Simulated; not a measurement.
# B2Ru: one candidate of a structure search, part 2 of 3

The task: take a trial cell of B2Ru to zero force and stress.

DFT PBE, scalar-relativistic, plane waves, PAW. The steps go on from the part before.

## (3) A loose first relaxation

The input, input.yaml:

```yaml
crystal:
  lattice:
    - [-2.51922089, 2.51922089, 2.5105362]
    - [2.51922089, -2.51922089, 2.5105362]
    - [2.51922089, 2.51922089, -2.5105362]
  atoms:
    - { symbol: B, position: [0.6989062, 0.1989062, 0.8978124] }
    - { symbol: B, position: [0.3010938, 0.8010938, 0.1021876] }
    - { symbol: B, position: [0.8010938, 0.6989062, 0.5] }
    - { symbol: B, position: [0.1989062, 0.3010938, 0.5] }
    - { symbol: Ru, position: [0.25, 0.25, 0.0] }
    - { symbol: Ru, position: [0.75, 0.75, 0.0] }
basis:
  ecutwfc: 420
kpoints:
  mp_grid: { grid: [6, 6, 6] }
hamiltonian:
  xc: pbe
scf:
  occupations: { method: gaussian, width: 0.1 }
  lower_state_search: "off"
output:
  forces: true
  stress: true
  eigenvalues: true
relax:
  adjacent_minimum: "off"
  f_tol: 0.04
  max_steps: 70
  cell: { stress_tol: 0.4 }
```

Started as:

```sh
$ dft run input.yaml --threads 1 --pin off --max-ram 2560MiB --backend cpu --events-out ev --progress --plain --runs-dir out
```

The program printed:

```text
Warning: RAYON_NUM_THREADS=1 ignored (pool sized by the plan → 1); use --threads N
Engine: dft, x86_64-unknown-linux-gnu
Pseudopotentials: kind: paw
Pseudopotential: B, paw, valence charge 3, recommended cutoff 420 eV (normal), B.paw
Pseudopotential: Ru, paw, valence charge 16, recommended cutoff 420 eV (normal), Ru.paw
Functional definition: PBE
  parameter kappa = 0.804
  parameter beta = 0.06672455060314922
  exchange = pbe_x(kappa = kappa, mu = beta*pi^2/3)
  correlation = pbe_c(beta = beta)
Crystal: 6 atoms, lattice volume = 63.732 Å³
Basis set: ecut = 420 eV, 1253 PW (Γ), exchange–correlation on 60×60×60 points (8 copies of the dense FFT grid, shifted against one another)
Bands: 28, of which v1, the nominal top of the filled ones, is band 22 counted from 1 (21 counted from 0)
Symmetry: 16 space group operations
Space group: I4/mcm (ITA 140), of the structure as read, at distance tolerance 4.0e-5 Å
k-points: 30 of 216
Non-local potential: B, projectors of the file, l = 0: 2, l = 1: 2, l = 2: 1
Non-local potential: Ru, projectors of the file, l = 0: 3, l = 1: 2, l = 2: 2, l = 3: 1
PAW form: soft (Blöchl's): semilocal exchange-correlation on the pseudo side does not see the compensation charge
PAW one-centre angular grid: B, 110 points (default); XC on 64 Gauss nodes
PAW one-centre angular grid: Ru, 590 points (default); XC on 64 Gauss nodes
Initial density: superposition of atomic densities (neutral atoms: chi_scale 0, normalization atom), corrected by the library's trained network
Initial wavefunctions: pseudopotential atomic-orbital guess
Functional: x = pbe(κ = 0.804, μ = 0.2195149727645171), c = pbe(β = 0.06672455060314922)
SCF iter   1: F=—  HF=-12377.210926 eV  |F-HF|=—  |Δ(HF+E_count)|=         —  Δρ=1.11e-2  dr2=1.01e-1  ethr=1.77e-3  ⟨swp⟩=5.1  Hψ=3350  notcnv=0
preconditioner: auto → Kerker (q_TF=auto, 2.565 Å⁻¹)  [metal: Δε(μ)=0.036 eV  Ē_g=7.182 eV  σ=0.100 eV  W_gap=0.20  n_scr=18 (ndim 8)  ℏωp=24.6 eV  f_vac=0.000  D(μ)=2.91/eV (n_scr^D=18)]
SCF iter   2: F=—  HF=-12377.198786 eV  |F-HF|=—  |Δ(HF+E_count)|=   1.21e-2  Δρ=4.86e-3  dr2=1.55e-2  ethr=2.29e-4  ⟨swp⟩=1.0  Hψ=1080  notcnv=0  defer=1
SCF iter   3: F=—  HF=-12377.197262 eV  |F-HF|=—  |Δ(HF+E_count)|=   1.52e-3  Δρ=1.24e-3  dr2=6.39e-4  ethr=3.52e-5  ⟨swp⟩=2.1  Hψ=1096  notcnv=0  defer=1
SCF iter   4: F=—  HF=-12377.197286 eV  |F-HF|=—  |Δ(HF+E_count)|=   2.44e-5  Δρ=2.33e-4  dr2=5.60e-5  ethr=1.45e-6  ⟨swp⟩=2.6  Hψ=1439  notcnv=0  defer=1
SCF iter   5: F=—  HF=-12377.197312 eV  |F-HF|=—  |Δ(HF+E_count)|=   2.58e-5  Δρ=8.68e-5  dr2=5.20e-6  ethr=1.27e-7  ⟨swp⟩=2.1  Hψ=1168  notcnv=0  defer=1
SCF iter   6: F=—  HF=-12377.197312 eV  |F-HF|=—  |Δ(HF+E_count)|=   2.37e-7  Δρ=1.35e-5  dr2=1.61e-7  ethr=1.18e-8  ⟨swp⟩=2.0  Hψ=1210  notcnv=0  defer=1
SCF iter   7: F=-12377.197312 eV  HF=-12377.197312 eV  |F-HF|=1.12e-9  |Δ(HF+E_count)|=   3.39e-8  Δρ=2.44e-6  dr2=3.69e-9  ethr=2.27e-10  ⟨swp⟩=7.5  Hψ=3141  notcnv=0
SCF 1 converged in 7 iterations: F = -12377.197312 eV  dr2 = 3.69e-9
relax step   1: F+E_penalty+E_count = -12377.19731216 eV  Δ(F+E_penalty+E_count) = +0.000e0 eV  max|allowed force component| = 6.183e-1 eV/Å  Δτ_max = 0.0000 Å  P = -1.471 GPa  Ω = 63.732 Å³  (7 SCF iters, dr2 threshold 1.00e-7 eV, accepted)
Crystal: 6 atoms, lattice volume = 63.514 Å³
Initial density: handed on by an earlier stage of this run
Initial wavefunctions: those handed on with the density
iter 1 solved again at ethr=1.84e-4 eV; its pass at ethr=3.10e-3 eV (dr2=8.08e-2 eV) is discarded
SCF iter   1: F=—  HF=-12377.897679 eV  |F-HF|=—  |Δ(HF+E_count)|=         —  Δρ=1.12e-2  dr2=8.09e-2  ethr=1.84e-4  ⟨swp⟩=1.0  Hψ=5034  notcnv=0
preconditioner: auto → Kerker (q_TF=auto, 2.566 Å⁻¹)  [metal: Δε(μ)=0.070 eV  Ē_g=7.236 eV  σ=0.100 eV  W_gap=0.37  n_scr=18 (ndim 8)  ℏωp=24.7 eV  f_vac=0.000  D(μ)=2.68/eV (n_scr^D=18)]
SCF iter   2: F=—  HF=-12377.888646 eV  |F-HF|=—  |Δ(HF+E_count)|=   9.03e-3  Δρ=5.64e-3  dr2=1.92e-2  ethr=1.84e-4  ⟨swp⟩=1.0  Hψ=840  notcnv=0
SCF iter   3: F=—  HF=-12377.885558 eV  |F-HF|=—  |Δ(HF+E_count)|=   3.09e-3  Δρ=9.33e-4  dr2=6.95e-4  ethr=4.37e-5  ⟨swp⟩=2.6  Hψ=1229  notcnv=0
SCF iter   4: F=—  HF=-12377.885421 eV  |F-HF|=—  |Δ(HF+E_count)|=   1.37e-4  Δρ=1.96e-4  dr2=3.29e-5  ethr=1.58e-6  ⟨swp⟩=2.1  Hψ=1199  notcnv=0
SCF iter   5: F=—  HF=-12377.885416 eV  |F-HF|=—  |Δ(HF+E_count)|=   4.61e-6  Δρ=6.19e-5  dr2=3.55e-6  ethr=7.48e-8  ⟨swp⟩=2.2  Hψ=1436  notcnv=0
SCF iter   6: F=-12377.885417 eV  HF=-12377.885417 eV  |F-HF|=1.90e-8  |Δ(HF+E_count)|=   7.25e-7  Δρ=1.63e-5  dr2=1.52e-7  ethr=1.36e-9  ⟨swp⟩=6.1  Hψ=3477  notcnv=0
SCF 2 converged in 6 iterations: F = -12377.885417 eV  dr2 = 1.52e-7
relax step   2: F+E_penalty+E_count = -12377.88541690 eV  Δ(F+E_penalty+E_count) = -6.881e-1 eV  max|allowed force component| = 4.705e-1 eV/Å  Δτ_max = 0.0722 Å  P = -4.908 GPa  Ω = 63.514 Å³  energy of the carried Pulay correction = +2.129e-4 eV  (6 SCF iters, dr2 threshold 6.00e-7 eV, accepted)
Crystal: 6 atoms, lattice volume = 61.692 Å³
Basis set: ecut = 420 eV, 1205 PW (Γ), exchange–correlation on 60×60×60 points (8 copies of the dense FFT grid, shifted against one another)
iter 1 solved again at ethr=2.59e-4 eV; its pass at ethr=3.10e-3 eV (dr2=1.14e-1 eV) is discarded
SCF iter   1: F=—  HF=-12378.238108 eV  |F-HF|=—  |Δ(HF+E_count)|=         —  Δρ=1.50e-2  dr2=1.15e-1  ethr=2.59e-4  ⟨swp⟩=1.0  Hψ=5054  notcnv=0
preconditioner: auto → Kerker (q_TF=auto, 2.579 Å⁻¹)  [metal: Δε(μ)=0.036 eV  Ē_g=7.510 eV  σ=0.100 eV  W_gap=0.20  n_scr=14 (ndim 8)  ℏωp=25.0 eV  f_vac=0.000  D(μ)=2.94/eV (n_scr^D=18)]
SCF iter   2: F=—  HF=-12378.230566 eV  |F-HF|=—  |Δ(HF+E_count)|=   7.54e-3  Δρ=8.12e-3  dr2=2.83e-2  ethr=2.59e-4  ⟨swp⟩=1.0  Hψ=840  notcnv=0
SCF iter   3: F=—  HF=-12378.229748 eV  |F-HF|=—  |Δ(HF+E_count)|=   8.18e-4  Δρ=1.12e-3  dr2=4.44e-4  ethr=6.42e-5  ⟨swp⟩=2.2  Hψ=1203  notcnv=0
SCF iter   4: F=—  HF=-12378.229821 eV  |F-HF|=—  |Δ(HF+E_count)|=   7.30e-5  Δρ=1.49e-4  dr2=8.12e-6  ethr=1.01e-6  ⟨swp⟩=2.2  Hψ=1283  notcnv=0
SCF iter   5: F=—  HF=-12378.229826 eV  |F-HF|=—  |Δ(HF+E_count)|=   4.85e-6  Δρ=4.01e-5  dr2=1.01e-6  ethr=1.84e-8  ⟨swp⟩=2.0  Hψ=1382  notcnv=0
SCF iter   6: F=-12378.229826 eV  HF=-12378.229826 eV  |F-HF|=2.38e-8  |Δ(HF+E_count)|=   4.13e-7  Δρ=1.16e-5  dr2=7.81e-8  ethr=1.36e-9  ⟨swp⟩=5.8  Hψ=3471  notcnv=0
SCF 3 converged in 6 iterations: F = -12378.229826 eV  dr2 = 7.81e-8
relax step   3: F+E_penalty+E_count = -12378.22982621 eV  Δ(F+E_penalty+E_count) = -3.444e-1 eV  max|allowed force component| = 2.014e-1 eV/Å  Δτ_max = 0.1470 Å  P = +1.132 GPa  Ω = 61.692 Å³  energy of the carried Pulay correction = +2.016e-3 eV  (6 SCF iters, dr2 threshold 6.00e-7 eV, accepted)
Crystal: 6 atoms, lattice volume = 62.550 Å³
Basis set: ecut = 420 eV, 1221 PW (Γ), exchange–correlation on 60×60×60 points (8 copies of the dense FFT grid, shifted against one another)
iter 1 solved again at ethr=1.43e-4 eV; its pass at ethr=3.10e-3 eV (dr2=6.28e-2 eV) is discarded
SCF iter   1: F=—  HF=-12378.310662 eV  |F-HF|=—  |Δ(HF+E_count)|=         —  Δρ=1.24e-2  dr2=6.15e-2  ethr=1.43e-4  ⟨swp⟩=1.0  Hψ=4451  notcnv=0
preconditioner: auto → Kerker (q_TF=auto, 2.573 Å⁻¹)  [metal: Δε(μ)=0.032 eV  Ē_g=7.496 eV  σ=0.100 eV  W_gap=0.18  n_scr=14 (ndim 8)  ℏωp=24.8 eV  f_vac=0.000  D(μ)=2.36/eV (n_scr^D=18)]
SCF iter   2: F=—  HF=-12378.311036 eV  |F-HF|=—  |Δ(HF+E_count)|=   3.74e-4  Δρ=7.08e-3  dr2=1.76e-2  ethr=1.40e-4  ⟨swp⟩=1.0  Hψ=840  notcnv=0
SCF iter   3: F=—  HF=-12378.312392 eV  |F-HF|=—  |Δ(HF+E_count)|=   1.36e-3  Δρ=7.24e-4  dr2=1.72e-4  ethr=4.01e-5  ⟨swp⟩=2.1  Hψ=1086  notcnv=0
SCF iter   4: F=—  HF=-12378.312413 eV  |F-HF|=—  |Δ(HF+E_count)|=   2.05e-5  Δρ=1.26e-4  dr2=6.14e-6  ethr=3.91e-7  ⟨swp⟩=2.0  Hψ=1444  notcnv=0
iter 5 did not close the SCF: its close was put off for the readings that it lacked (scf_convergence_deferred on its scf_iter line)
SCF iter   5: F=-12378.312415 eV  HF=-12378.312416 eV  |F-HF|=1.35e-7  |Δ(HF+E_count)|=   2.93e-6  Δρ=2.87e-5  dr2=4.15e-7  ethr=1.40e-8  ⟨swp⟩=2.0  Hψ=1246  notcnv=0
SCF iter   6: F=-12378.312416 eV  HF=-12378.312416 eV  |F-HF|=1.61e-9  |Δ(HF+E_count)|=   4.89e-9  Δρ=5.46e-6  dr2=3.08e-8  ethr=9.44e-10  ⟨swp⟩=3.4  Hψ=3161  notcnv=0
SCF 4 converged in 6 iterations: F = -12378.312416 eV  dr2 = 3.08e-8
relax step   4: F+E_penalty+E_count = -12378.31241563 eV  Δ(F+E_penalty+E_count) = -8.259e-2 eV  max|allowed force component| = 9.744e-3 eV/Å  Δτ_max = 0.1383 Å  P = -0.701 GPa  Ω = 62.550 Å³  energy of the carried Pulay correction = +1.160e-3 eV  (6 SCF iters, dr2 threshold 6.00e-7 eV, accepted)
Crystal: 6 atoms, lattice volume = 62.313 Å³
iter 1 solved again at ethr=7.85e-7 eV; its pass at ethr=3.10e-3 eV (dr2=3.45e-4 eV) is discarded
SCF iter   1: F=—  HF=-12378.313078 eV  |F-HF|=—  |Δ(HF+E_count)|=         —  Δρ=8.11e-4  dr2=3.54e-4  ethr=7.85e-7  ⟨swp⟩=2.0  Hψ=4065  notcnv=0
preconditioner: auto → Kerker (q_TF=auto, 2.575 Å⁻¹)  [metal: Δε(μ)=0.037 eV  Ē_g=7.517 eV  σ=0.100 eV  W_gap=0.20  n_scr=14 (ndim 8)  ℏωp=24.9 eV  f_vac=0.000  D(μ)=2.65/eV (n_scr^D=18)]
SCF iter   2: F=—  HF=-12378.313030 eV  |F-HF|=—  |Δ(HF+E_count)|=   4.86e-5  Δρ=4.42e-4  dr2=9.65e-5  ethr=7.85e-7  ⟨swp⟩=1.0  Hψ=840  notcnv=0
SCF iter   3: F=—  HF=-12378.313012 eV  |F-HF|=—  |Δ(HF+E_count)|=   1.76e-5  Δρ=8.48e-5  dr2=6.38e-6  ethr=2.19e-7  ⟨swp⟩=2.7  Hψ=1261  notcnv=0
SCF iter   4: F=—  HF=-12378.313011 eV  |F-HF|=—  |Δ(HF+E_count)|=   1.15e-6  Δρ=2.59e-5  dr2=6.99e-7  ethr=1.45e-8  ⟨swp⟩=2.0  Hψ=1193  notcnv=0
iter 5 did not close the SCF: its close was put off for the readings that it lacked (scf_convergence_deferred on its scf_iter line)
SCF iter   5: F=-12378.313011 eV  HF=-12378.313011 eV  |F-HF|=1.93e-8  |Δ(HF+E_count)|=   1.12e-7  Δρ=5.48e-6  dr2=1.86e-8  ethr=1.59e-9  ⟨swp⟩=2.0  Hψ=1154  notcnv=0
SCF iter   6: F=-12378.313011 eV  HF=-12378.313011 eV  |F-HF|=8.77e-10  |Δ(HF+E_count)|=   2.26e-8  Δρ=1.08e-6  dr2=5.51e-10  ethr=4.22e-11  ⟨swp⟩=2.1  Hψ=2606  notcnv=0
SCF 5 converged in 6 iterations: F = -12378.313011 eV  dr2 = 5.51e-10
relax step   5: F+E_penalty+E_count = -12378.31301131 eV  Δ(F+E_penalty+E_count) = -5.957e-4 eV  max|allowed force component| = 7.760e-4 eV/Å  Δτ_max = 0.0060 Å  P = +0.389 GPa  Ω = 62.313 Å³  energy of the carried Pulay correction = +1.396e-3 eV  (6 SCF iters, dr2 threshold 6.00e-7 eV, accepted)
Crystal: 6 atoms, lattice volume = 62.391 Å³
iter 1 solved again at ethr=5.40e-8 eV; its pass at ethr=3.10e-3 eV (dr2=2.38e-5 eV) is discarded
SCF iter   1: F=—  HF=-12378.313141 eV  |F-HF|=—  |Δ(HF+E_count)|=         —  Δρ=2.28e-4  dr2=2.70e-5  ethr=5.40e-8  ⟨swp⟩=3.0  Hψ=4257  notcnv=0
preconditioner: auto → Kerker (q_TF=auto, 2.574 Å⁻¹)  [metal: Δε(μ)=0.044 eV  Ē_g=7.506 eV  σ=0.100 eV  W_gap=0.24  n_scr=14 (ndim 8)  ℏωp=24.9 eV  f_vac=0.000  D(μ)=2.67/eV (n_scr^D=18)]
SCF iter   2: F=—  HF=-12378.313129 eV  |F-HF|=—  |Δ(HF+E_count)|=   1.24e-5  Δρ=1.28e-4  dr2=1.07e-5  ethr=5.40e-8  ⟨swp⟩=1.0  Hψ=840  notcnv=0
SCF iter   3: F=—  HF=-12378.313125 eV  |F-HF|=—  |Δ(HF+E_count)|=   3.92e-6  Δρ=2.61e-5  dr2=7.55e-7  ethr=2.43e-8  ⟨swp⟩=2.0  Hψ=1247  notcnv=0
iter 4 did not close the SCF: its close was put off for the readings that it lacked (scf_convergence_deferred on its scf_iter line)
SCF iter   4: F=-12378.313125 eV  HF=-12378.313125 eV  |F-HF|=2.13e-8  |Δ(HF+E_count)|=   1.24e-7  Δρ=8.14e-6  dr2=3.96e-8  ethr=1.72e-9  ⟨swp⟩=2.1  Hψ=1205  notcnv=0
iter 5 did not close the SCF: its close was put off for the readings that it lacked (scf_convergence_deferred on its scf_iter line)
SCF iter   5: F=-12378.313125 eV  HF=-12378.313125 eV  |F-HF|=3.55e-9  |Δ(HF+E_count)|=   2.59e-8  Δρ=2.22e-6  dr2=2.84e-9  ethr=9.00e-11  ⟨swp⟩=2.0  Hψ=1184  notcnv=0
SCF iter   6: F=-12378.313125 eV  HF=-12378.313125 eV  |F-HF|=1.49e-10  |Δ(HF+E_count)|=   3.87e-9  Δρ=4.36e-7  dr2=1.09e-10  ethr=6.46e-12  ⟨swp⟩=1.3  Hψ=2229  notcnv=0
SCF 6 converged in 6 iterations: F = -12378.313125 eV  dr2 = 1.09e-10
relax step   6: F+E_penalty+E_count = -12378.31312504 eV  Δ(F+E_penalty+E_count) = -1.137e-4 eV  max|allowed force component| = 3.797e-4 eV/Å  Δτ_max = 0.0003 Å  P = -0.021 GPa  Ω = 62.391 Å³  energy of the carried Pulay correction = +1.318e-3 eV  (6 SCF iters, dr2 threshold 6.00e-7 eV, accepted)
Initial wavefunctions: pseudopotential atomic-orbital guess (no wavefunctions were taken with the density)
iter 1 solved again at ethr=1.58e-7 eV; its pass at ethr=3.10e-3 eV (dr2=6.95e-5 eV) is discarded
SCF iter   1: F=—  HF=-12378.314103 eV  |F-HF|=—  |Δ(HF+E_count)|=         —  Δρ=3.28e-4  dr2=5.19e-6  ethr=1.58e-7  ⟨swp⟩=4.0  Hψ=5793  notcnv=0
preconditioner: auto → Kerker (q_TF=auto, 2.574 Å⁻¹)  [metal: Δε(μ)=0.043 eV  Ē_g=7.506 eV  σ=0.100 eV  W_gap=0.24  n_scr=14 (ndim 8)  ℏωp=24.9 eV  f_vac=0.000  D(μ)=2.67/eV (n_scr^D=18)]
SCF iter   2: F=—  HF=-12378.314161 eV  |F-HF|=—  |Δ(HF+E_count)|=   5.76e-5  Δρ=1.67e-4  dr2=1.29e-6  ethr=1.18e-8  ⟨swp⟩=1.8  Hψ=1151  notcnv=0
SCF iter   3: F=—  HF=-12378.314185 eV  |F-HF|=—  |Δ(HF+E_count)|=   2.45e-5  Δρ=9.79e-6  dr2=1.18e-8  ethr=2.93e-9  ⟨swp⟩=2.0  Hψ=1257  notcnv=0
iter 4 did not close the SCF: its close was put off for the readings that it lacked (scf_convergence_deferred on its scf_iter line)
SCF iter   4: F=-12378.314185 eV  HF=-12378.314185 eV  |F-HF|=9.09e-11  |Δ(HF+E_count)|=   3.74e-8  Δρ=1.05e-6  dr2=1.58e-10  ethr=2.67e-11  ⟨swp⟩=2.0  Hψ=1467  notcnv=0
iter 5 did not close the SCF: its close was put off for the readings that it lacked (scf_convergence_deferred on its scf_iter line)
SCF iter   5: F=-12378.314185 eV  HF=-12378.314185 eV  |F-HF|=9.09e-12  |Δ(HF+E_count)|=  8.37e-11  Δρ=1.83e-7  dr2=7.12e-12  ethr=1.00e-12  ⟨swp⟩=1.2  Hψ=867  notcnv=0
SCF iter   6: F=-12378.314185 eV  HF=-12378.314185 eV  |F-HF|=7.28e-12  |Δ(HF+E_count)|=  7.28e-12  Δρ=2.09e-8  dr2=1.37e-13  ethr=1.00e-12  ⟨swp⟩=2.1  Hψ=2367  notcnv=0
SCF 7 converged in 6 iterations: F = -12378.314185 eV  dr2 = 1.37e-13
relax step   7: F+E_penalty+E_count = -12378.31418511 eV  Δ(F+E_penalty+E_count) = -1.060e-3 eV  max|allowed force component| = 3.793e-4 eV/Å  Δτ_max = 0.0000 Å  P = +0.023 GPa  Ω = 62.391 Å³  stress off target by 2.16e-1 GPa  SCF on the basis re-selected at this cell (its energy is not comparable with the rows above)  (6 SCF iters)
basis re-selected at this cell: Δ(F+E_penalty+E_count) = -1.060e-3 eV, ΔP = +0.044 GPa vs the last step (what re-selecting the basis moved, of the pressure what is left beyond the Pulay correction that the steps carried, after the strain that the cell walked since its last selection, with what the two solves' SCF thresholds leave and, on support functions, any second-order correction that the steps lacked; it is no measure of the basis error at this ecutwfc). This SCF's stress stands 2.16e-1 GPa from its target on what of the cell is left free (relax.cell.stress_tol is 4.00e-1 GPa) and its largest allowed force component is 3.79e-4 eV/Å (relax.f_tol is 4.00e-2 eV/Å): within both
SCF converged after 6 iterations
Free energy (F): -12378.314185 eV
Harris-Foulkes:  -12378.314185 eV  (|F-HF|=7.28e-12)
Internal energy: -12378.300827 eV  (E = F + TS)
E sigma→0 (E₀):  -12378.307506 eV
Entropy (-TS):   -0.013358 eV (-2.226 meV/atom)
Fermi energy:    14.954293 eV
--- Per-component energies (eV) ---
  E_band       = -299.782276
  E_kinetic    = 1211.717724
  E_local      = -4003.566930  (includes V_loc(G=0)·N_el)
  E_nonlocal   = 733.850422
  E_hartree    = 1419.770191
  E_xc         = -506.536242
  E_vxc        = -627.264335  (∫ρ·V_xc dr)
  E_paw        = -7235.794712  (= ΣΔE_a)
  E_vpaw       = -454.059136  (= ΣTr[D̂ρ^β])
  E_aug_tail   = -0.000395  (compensation charges beyond the density's cutoff)
  E_ewald      = -3997.740886
  E_smearing   = -0.013358  (= −TS)
  E_closure    = -0.000000  (closes the sum)
  Σ components = -12378.314185   (vs F -12378.314185, Δ=0.00e0)
--- Forces (eV/Å), atoms counted from 1 ---
  atom   1  B      0.00037928     0.00037928     0.00000000
  atom   2  B     -0.00037928    -0.00037928     0.00000000
  atom   3  B      0.00037928    -0.00037928     0.00000000
  atom   4  B     -0.00037928     0.00037928     0.00000000
  atom   5  Ru     0.00000000     0.00000000     0.00000000
  atom   6  Ru    -0.00000000     0.00000000     0.00000000
  max |Σ_I F_I| component: 1.11e-19 eV/Å
--- Stress (GPa, compression-positive) ---
       -0.072819       0.000000       0.000000
        0.000000      -0.072819       0.000000
        0.000000      -0.000000       0.215805
  P = ⅓ Tr σ = 0.0234 GPa (0.234 kbar)
--- Band table (eV; the first three rows and the last of 30) ---
  k-point 0: bands = ["-58.3895", "-58.3165", "-28.9964", "-28.3621", "-28.3457", "-28.3457", "-28.3164", "-28.3164", "2.5005", "6.4625", "6.4625", "7.7183", "9.5095", "11.2010", "11.7026", "11.7627", "12.3545", "12.3545", "12.6996", "12.6996", "12.9635", "13.5823", "13.5823", "13.6173", "15.0552", "17.5585", "19.5741", "19.5741"]
  k-point 1: bands = ["-58.3888", "-58.3172", "-28.9972", "-28.3608", "-28.3595", "-28.3446", "-28.3174", "-28.3024", "2.8230", "6.1867", "6.7277", "7.6408", "9.2691", "10.8181", "10.8971", "11.7605", "11.8029", "12.2477", "12.4826", "12.7400", "12.9962", "13.5956", "13.6137", "14.3083", "16.2284", "18.1807", "18.9975", "19.1536"]
  k-point 2: bands = ["-58.3876", "-58.3185", "-28.9990", "-28.3869", "-28.3581", "-28.3424", "-28.3194", "-28.2744", "3.6907", "5.7483", "6.9482", "7.4786", "8.9927", "9.3200", "9.8376", "11.1736", "11.8460", "12.1769", "12.4311", "12.8741", "13.6223", "14.3591", "14.3663", "14.3734", "17.6240", "17.7498", "18.3635", "18.6333"]
  k-point 29: bands = ["-58.3846", "-58.3219", "-29.0036", "-28.3953", "-28.3953", "-28.3514", "-28.2638", "-28.2638", "6.4940", "6.5388", "7.5577", "7.8501", "7.9214", "7.9214", "7.9770", "7.9770", "8.9986", "11.9556", "11.9556", "12.1668", "13.5635", "13.6361", "15.2849", "16.8169", "16.9404", "19.0407", "19.0407", "22.7668"]
--- Relaxed structure (6 steps of the walk, 6 accepted, 1 SCFs on fresh bases) ---
  F+E_penalty+E_count = -12378.31418511 eV   max|allowed force component| = 3.793e-4 eV/Å   (the final SCF, on the basis selected at the relaxed cell)
  cell:  # Å, volume = 62.3911 Å³
    - [-2.4145037607364483, 2.4145037607364483, 2.675511560632992]
    - [2.4145037607364483, -2.4145037607364483, 2.675511560632992]
    - [2.4145037607364483, 2.4145037607364483, -2.675511560632992]
  atoms:
    - { symbol: B, position: [0.7499638474064675, 0.24996384740646735, 0.9999276948129346] }
    - { symbol: B, position: [0.2500361525935327, 0.7500361525935326, 7.230518706535793e-5] }
    - { symbol: B, position: [0.7500361525935328, 0.7499638474064674, 0.5] }
    - { symbol: B, position: [0.24996384740646727, 0.25003615259353273, 0.5] }
    - { symbol: Ru, position: [0.25, 0.25, 2.268419166216512e-19] }
    - { symbol: Ru, position: [0.75, 0.75, 2.268419166216511e-19] }
```

Run time: 51 s. Hardware: 1 thread of Intel Xeon at 2.50GHz (Skylake/Cascade Lake), shared host; peak memory 0.39 GiB.

Step by step:

```csv
step,E - E(step 1) (eV/cell),largest force component (eV/Å),pressure (GPa),volume (Å³)
1,0.0000,0.6183,-1.47,63.73
2,-0.6881,0.4705,-4.91,63.51
3,-1.0325,0.2014,1.13,61.69
4,-1.1151,0.0097,-0.70,62.55
5,-1.1157,0.0008,0.39,62.31
6,-1.1158,0.0004,-0.02,62.39
7,-1.1169,0.0004,0.02,62.39
```

Step 1 is the start. Step 7 repeats the geometry before it on a plane-wave basis chosen anew for that cell, so its energy need not be comparable with the rows above.

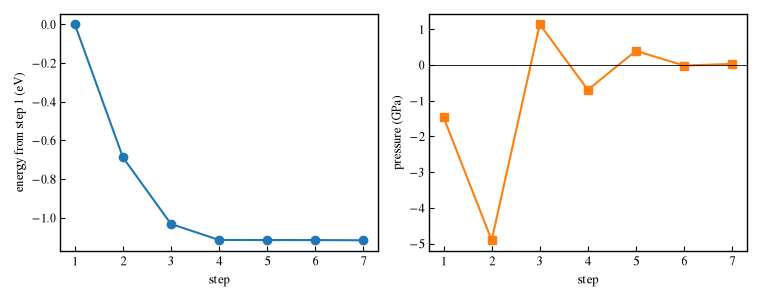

Energy and pressure along the relaxation.

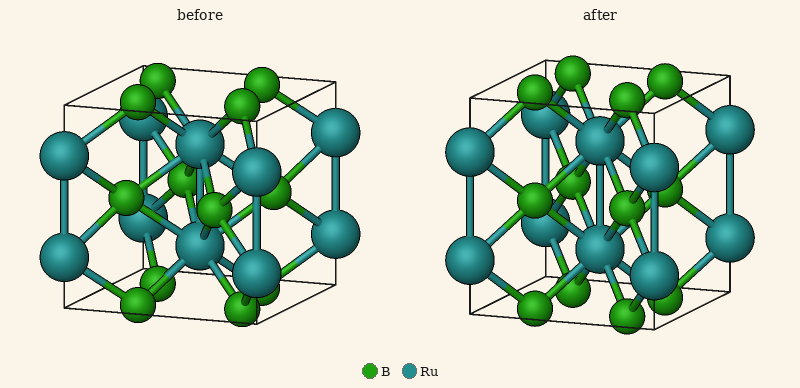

Before and after, at one scale.

Lengths and angles in the start's conventional setting:

|  | before | after | change |
| --- | --- | --- | --- |
| a (Å) | 5.038 | 4.829 | -4.2 % |
| b (Å) | 5.038 | 4.829 | -4.2 % |
| c (Å) | 5.021 | 5.351 | +6.6 % |
| volume (Å³/atom) | 10.62 | 10.40 | -2.1 % |
| shortest distance (Å) | 2.209 | 2.169 | -1.8 % |
| space group (0.01 Å) | I4/mcm | P4/mmm | changed |

[end of part 2 of 3]
